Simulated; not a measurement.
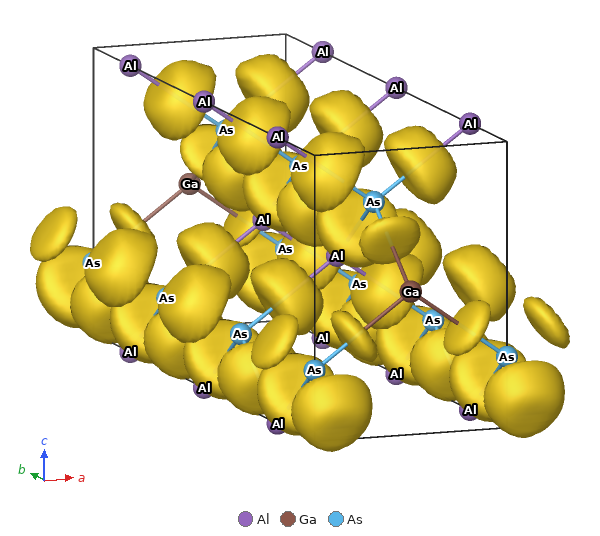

Al$_{5}$GaAs$_{6}$. Isosurface of the ELF at 0.7 (yellow), seen slightly off an axis. Core shells and regions of very low density are left out. Sticks mark near contacts.

Space group Pmm2; a structure generated by program, which may or may not match a known phase.

Method: DFT PBE, scalar-relativistic, plane waves, PAW.

Question: What do the ELF domains correspond to?

Answer: The surface consists of 20 regions between bonded Al–As atoms (shared pairs) and four regions between bonded As–Ga atoms (shared pairs), counted in one cell of 12 atoms. Regions shared between cells count once.

Values along some short contacts:
Al–As (2.48 Å): the ELF peaks at about 0.95 between the atoms; a covalent bond. Ga–As (2.49 Å): the ELF peaks at about 0.80 between the atoms, as expected for localised, covalent bonding.

The PBE cell relaxation behind this (12 atoms in its input) took 9.6 min (wall time) on one thread of Arm Neoverse V2, with a peak memory of 1 GiB. The host was shared, and the program was a development build.
